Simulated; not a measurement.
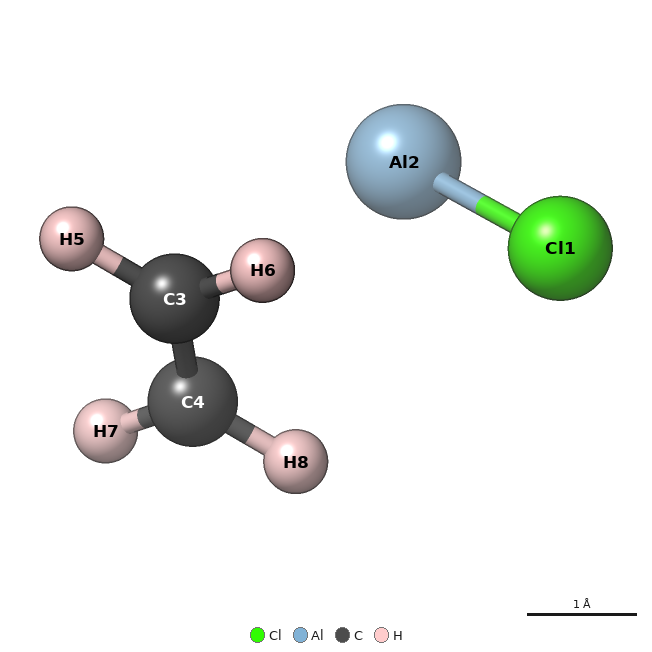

Orthographic view. Distant atoms are faded towards the background colour. Computed geometry: PBE-D4/def2-SVP optimisation. No frequency run is at hand to confirm it as a minimum.

List all interatomic distances (Å) as a matrix.

```tsv
atom	Cl1	Al2	C3	C4	H5	H6	H7	H8
Cl1	0.00							
Al2	2.19	0.00						
C3	3.70	3.39	0.00					
C4	3.67	3.26	1.35	0.00				
H5	4.62	3.98	1.10	2.14	0.00			
H6	3.18	3.45	1.10	2.13	1.88	0.00		
H7	4.58	3.77	2.14	1.10	2.51	3.13	0.00	
H8	3.14	3.22	2.13	1.10	3.12	2.48	1.88	0.00
```

The run behind this (8 atoms in its input) took 69 s of wall time on 2 threads of Arm Neoverse V2. The host was shared, so the time is rough. The program was a development build.
